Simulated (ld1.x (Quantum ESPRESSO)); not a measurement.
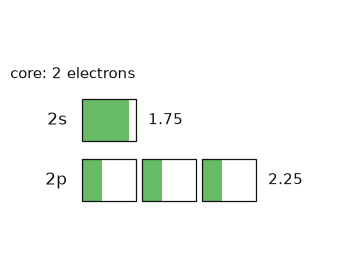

The valence shells of the reference configuration: a box for each of the 2l + 1 orbitals, shaded by the share of the shell that is filled, with the electron count at the right.

## Pseudopotential generation, with input and output: C

- system: carbon (C, Z = 6), core [He], reference valence 2s1.75 2p2.25, valence charge 4.
- method: PAW potential, PBE, scalar-relativistic, made with ld1.x (Quantum ESPRESSO) 7.5

## Input
```
 &input
   title='C', zed=6., rel=1, dft='PBE', iswitch=3,
   config='[He] 2s1.75 2p2.25',
   nld=2, rlderiv=1.85, eminld=-3.0, emaxld=5.0, deld=0.02
 /
 &inputp
   pseudotype=3, lpaw=.true., tm=.true., lloc=-2, rcloc=1.30,
   nlcc=.true., rcore=0.90,
   which_augfun='BG', rmatch_augfun=1.10,
   file_pseudopw='C.UPF', file_wfcaegen='ae.wfc', file_wfcncgen='nc.wfc', file_beta='beta', file_chi='chi', file_wfcusgen='us.wfc'
 /
4
2S  1  0   1.75   0.00  1.25  1.45  0.0
2S  1  0   0.00  -0.20  1.25  1.45  0.0
2P  2  1   2.25   0.00  1.30  1.70  0.0
2P  2  1   0.00  -0.10  1.30  1.70  0.0
 &test
   configts(1)='2s1.75 2p2.25'
 /
```

Hardware: 1 CPU thread, shared host.

Command:
```bash
ld1.x < C.in > C.out
```

## Output
```
     Program LD1 v.7.5
     --------------------------- All-electron run ----------------------------

     C
     scalar relativistic calculation

     atomic number is  6.00
     dft =PBE   lsd =0 sic =0 latt =0  beta=0.20 tr2=1.0E-14
     Exchange-correlation= PBE
                           (   1   4   3   4   0   0   0)
     mesh =1073 r(mesh) = 100.30751 a.u. xmin = -7.00 dx = 0.01250
     1 Ry =  13.60569312 eV, c = 137.03599908

     n l     nl                  e(Ry)          e(Ha)          e(eV)
     1 0     1S 1( 2.00)       -20.1116       -10.0558      -273.6316
     2 0     2S 1( 1.75)        -1.0194        -0.5097       -13.8695
     2 1     2P 1( 2.25)        -0.3967        -0.1984        -5.3976

     final scf error:  3.2E-16 reached in  22 iterations

     Etot =     -75.374338 Ry,     -37.687169 Ha,   -1025.520114 eV

     Ekin =      75.172978 Ry,      37.586489 Ha,    1022.780467 eV
     Encl =    -175.732828 Ry,     -87.866414 Ha,   -2390.966930 eV
     Eh   =      35.312340 Ry,      17.656170 Ha,     480.448864 eV
     Exc  =     -10.126828 Ry,      -5.063414 Ha,    -137.782515 eV

     normalization and overlap integrals

     s(1S/1S) =  1.000000  <r> =   0.2706  <r2> =    0.0993  r(max) =   0.1730
     s(2S/2S) =  1.000000  <r> =   1.5697  <r2> =    2.9837  r(max) =   1.2162
     s(2P/2P) =  1.000000  <r> =   1.7930  <r2> =    4.2213  r(max) =   1.2011

     ------------------------ End of All-electron run ------------------------

     --------------------- Generating PAW atomic setup --------------------

      Generating local potential from pseudized AE potential:
      Matching radius rcloc =   1.3000
      Enforcing V''(0)=0 (lloc=-2)

      Local pseudo, rcloc= 1.295 Estimated cut-off energy=    17.86 Ry

      Computing core charge for nlcc:

       r > 0.90 : true rho core
       r < 0.90 : rho core = a sin(br)/r    a=   0.21  b=   3.10

      Integrated core pseudo-charge :   0.07
      Wfc-us  2S rcutus= 1.467  Estimated cut-off energy=    21.51 Ry
      Wfc-us  2S rcutus= 1.467  Estimated cut-off energy=    23.57 Ry
      Wfc-us  2P rcutus= 1.704  Estimated cut-off energy=    26.53 Ry
      Wfc-us  2P rcutus= 1.704  Estimated cut-off energy=    27.61 Ry

     Required augmentation: BG   radius:    1.100000
     Message from routine us2paw:
     WARNING: using Bloechl style augmentation functions is not a good idea, as analytical overlap are not implemented in pwscf: use BESSEL or GAUSS instead.
     Message from routine us2paw:
     WARNING: using Bloechl style augmentation functions is not a good idea, as analytical overlap are not implemented in pwscf: use BESSEL or GAUSS instead.
     Message from routine us2paw:
     WARNING: using Bloechl style augmentation functions is not a good idea, as analytical overlap are not implemented in pwscf: use BESSEL or GAUSS instead.
     Message from routine us2paw:
     WARNING: using Bloechl style augmentation functions is not a good idea, as analytical overlap are not implemented in pwscf: use BESSEL or GAUSS instead.
     Message from routine us2paw:
     WARNING: using Bloechl style augmentation functions is not a good idea, as analytical overlap are not implemented in pwscf: use BESSEL or GAUSS instead.
     Message from routine us2paw:
     WARNING: using Bloechl style augmentation functions is not a good idea, as analytical overlap are not implemented in pwscf: use BESSEL or GAUSS instead.
     Message from routine us2paw:
     WARNING: using Bloechl style augmentation functions is not a good idea, as analytical overlap are not implemented in pwscf: use BESSEL or GAUSS instead.
     Message from routine us2paw:
     WARNING: using Bloechl style augmentation functions is not a good idea, as analytical overlap are not implemented in pwscf: use BESSEL or GAUSS instead.
     Message from routine us2paw:
     WARNING: using Bloechl style augmentation functions is not a good idea, as analytical overlap are not implemented in pwscf: use BESSEL or GAUSS instead.
     Message from routine us2paw:
     WARNING: using Bloechl style augmentation functions is not a good idea, as analytical overlap are not implemented in pwscf: use BESSEL or GAUSS instead.
     Message from routine us2paw:
     WARNING: using Bloechl style augmentation functions is not a good idea, as analytical overlap are not implemented in pwscf: use BESSEL or GAUSS instead.
     Message from routine us2paw:
     WARNING: using Bloechl style augmentation functions is not a good idea, as analytical overlap are not implemented in pwscf: use BESSEL or GAUSS instead.
     Message from routine us2paw:
     WARNING: using Bloechl style augmentation functions is not a good idea, as analytical overlap are not implemented in pwscf: use BESSEL or GAUSS instead.
     Message from routine us2paw:
     WARNING: using Bloechl style augmentation functions is not a good idea, as analytical overlap are not implemented in pwscf: use BESSEL or GAUSS instead.
     Message from routine us2paw:
     WARNING: using Bloechl style augmentation functions is not a good idea, as analytical overlap are not implemented in pwscf: use BESSEL or GAUSS instead.
     Message from routine us2paw:
     WARNING: using Bloechl style augmentation functions is not a good idea, as analytical overlap are not implemented in pwscf: use BESSEL or GAUSS instead.
     Message from routine us2paw:
     WARNING: using Bloechl style augmentation functions is not a good idea, as analytical overlap are not implemented in pwscf: use BESSEL or GAUSS instead.
     Message from routine us2paw:
     WARNING: using Bloechl style augmentation functions is not a good idea, as analytical overlap are not implemented in pwscf: use BESSEL or GAUSS instead.
     Message from routine us2paw:
     WARNING: using Bloechl style augmentation functions is not a good idea, as analytical overlap are not implemented in pwscf: use BESSEL or GAUSS instead.
     Message from routine us2paw:
     WARNING: using Bloechl style augmentation functions is not a good idea, as analytical overlap are not implemented in pwscf: use BESSEL or GAUSS instead.
     Message from routine us2paw:
     WARNING: using Bloechl style augmentation functions is not a good idea, as analytical overlap are not implemented in pwscf: use BESSEL or GAUSS instead.
     Message from routine us2paw:
     WARNING: using Bloechl style augmentation functions is not a good idea, as analytical overlap are not implemented in pwscf: use BESSEL or GAUSS instead.
     Message from routine us2paw:
     WARNING: using Bloechl style augmentation functions is not a good idea, as analytical overlap are not implemented in pwscf: use BESSEL or GAUSS instead.
     Gaussians generated with zeta:    23.876550

 %%%%%%%%%%%%%%%%%%%%%%%%%%%%%%%%%%%%%%%%%%%%%%%%%%%%%%%%%%%%%%%%%%%%%%%%%%%%%%
     Error in routine new_paw_hamiltonian (1):
     negative rho
 %%%%%%%%%%%%%%%%%%%%%%%%%%%%%%%%%%%%%%%%%%%%%%%%%%%%%%%%%%%%%%%%%%%%%%%%%%%%%%

     stopping ...
```

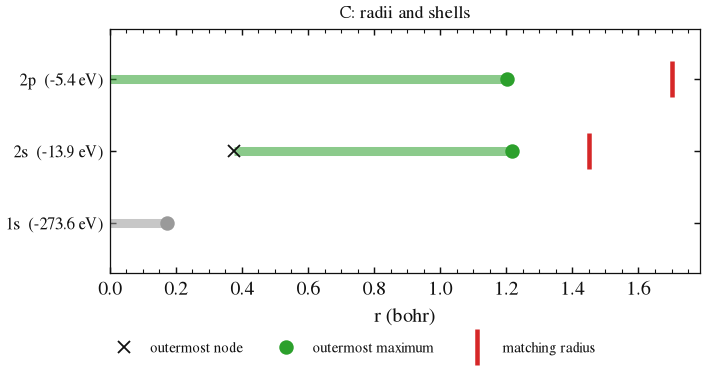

Outer shells of the all-electron reference atom: each bar runs from the outermost node (or the nucleus) to the outermost maximum of u(r); the tick is the radius chosen for the pseudo-wave. Shells without a tick have no pseudo-wave of their own. Levels, nodes and maxima are from ld1.x, scalar-relativistic.

- Radii against the shells: 2s: 1.45 bohr, outside the maximum; 2p: 1.70 bohr, outside the maximum.

## What the run reported

```
quantity                value
 outcome  ended with an error
```

## What went wrong

The generator stopped with the message “new_paw_hamiltonian: negative rho”. In words: the spherical valence density built from the smooth waves and the augmentation charge turned negative at some radius.

The run behind this lasted 0.17 s of wall time on one thread (processor not recorded).
